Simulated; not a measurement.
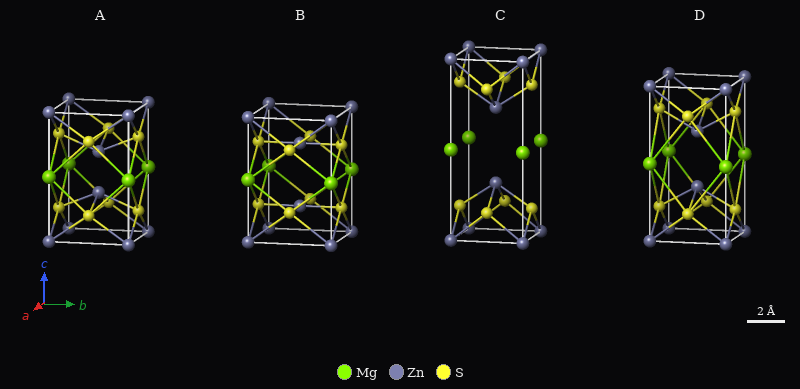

4 geometries from one relaxation of crystalline MgZn₃S₄ (built on the RbZn4As3 type) (coarse preliminary run), in shuffled order. Style: ball-and-stick. Shown: the cell of the calculation, slightly off an axis.

Case: RbZn4As3 type (P4/mmm, No. 123).

All numbers below come from DFT PBE, scalar-relativistic, plane waves, PAW. (plane-wave cutoff 420 eV; k-point mesh 4 × 4 × 2; occupations gaussian; smearing width 0.1 eV; no spin polarisation; cell and atoms relaxed; force threshold 0.04 eV/Å; at most 70 steps)

Order the frames from highest to lowest energy.

Answer. C, D, A, B. They are steps 0, 3, 6, 16, at +503 meV per atom, +321 meV per atom, +140 meV per atom relative to the last. The largest moves relative to the cell, 0.63 Å, are those of S atoms. By element the largest moves are S 0.63 Å, Zn 0.30 Å. Mg stays in place. The drawn cell changes as follows: a = b 4.078 → 4.702 Å (+15.3 %), c 10.124 → 6.972 Å (−31.1 %); the volume changes by −8.5 %. Some distances before and after: Mg–S 4.008 → 2.929 Å, S–S 2.884 → 3.325 Å, S–Zn 2.599 → 2.924 Å, S–Zn 2.445 → 2.351 Å. New bonds form, among them: Mg–S (4.01 → 2.93 Å). Bond angles that change, for instance: S–Zn–S 113.0° → 179.8°, Zn–S–Zn 113.0° → 179.8°, S–Zn–S 72.3° → 90.0°. The space group stays P4/mmm (No. 123). The energy falls by 503 meV per atom in 14 accepted moves (16 points after the start). Largest force component: 0.45 eV/Å at the start, 0.0023 eV/Å at the end. The pressure goes from 2.38 to −0.01 GPa. At 2 points the geometry stayed and the basis and grid were re-selected for the new cell (energy shift of 4.3 meV per atom at most each time). Cost: 2.5 min on 1 thread of Arm Neoverse V1, with other jobs on the host, peak memory 0.44 GiB.

Limits of the set-up: the k-point mesh is coarse for a cell with partly filled bands.
